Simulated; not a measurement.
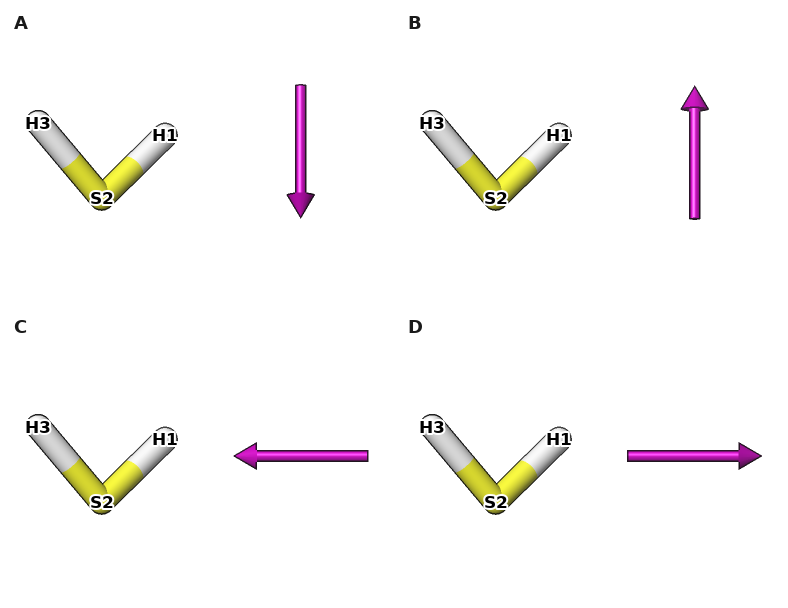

The same molecule four times, each with an arrow. The geometry was computed by an optimisation with PBE0-D4/def2-TZVP. Level of theory: RKS PBE0-D4/def2-TZVP.

**Which arrow points along the dipole moment, from the negative to the positive end?**

B. The dipole moment is 1.16 D; it points from the side of S2 to the side of H1, H3 (the outermost atoms at the two ends).

The PBE0-D4/def2-TZVP relaxation behind this (3 atoms in its input) took 1.2 s of wall time on 4 threads of AMD EPYC 7R43. The host was shared with other jobs. The program was a development build.
